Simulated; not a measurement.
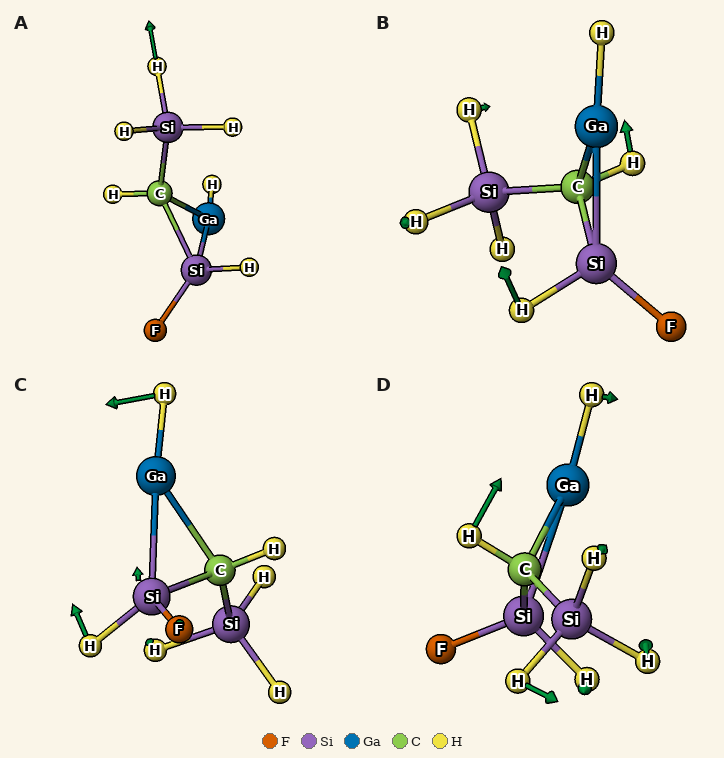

4 normal modes of one molecule or complex, as arrows. Harmonic vibrations computed with RKS PBE0-D4/def2-TZVP at a stationary point of the same level.

> Match the panels to the wavenumbers 367 cm⁻¹, 610 cm⁻¹, 763 cm⁻¹, 2203 cm⁻¹.

A: 2203 cm⁻¹, Si–H stretching
B: 763 cm⁻¹, angle bending
C: 367 cm⁻¹
D: 610 cm⁻¹, angle bending

Time and hardware: the PBE0-D4/def2-TZVP vibrational analysis behind this (11 atoms in its input) took 4.4 min of wall time on 4 threads (processor not recorded). The program was a development build.
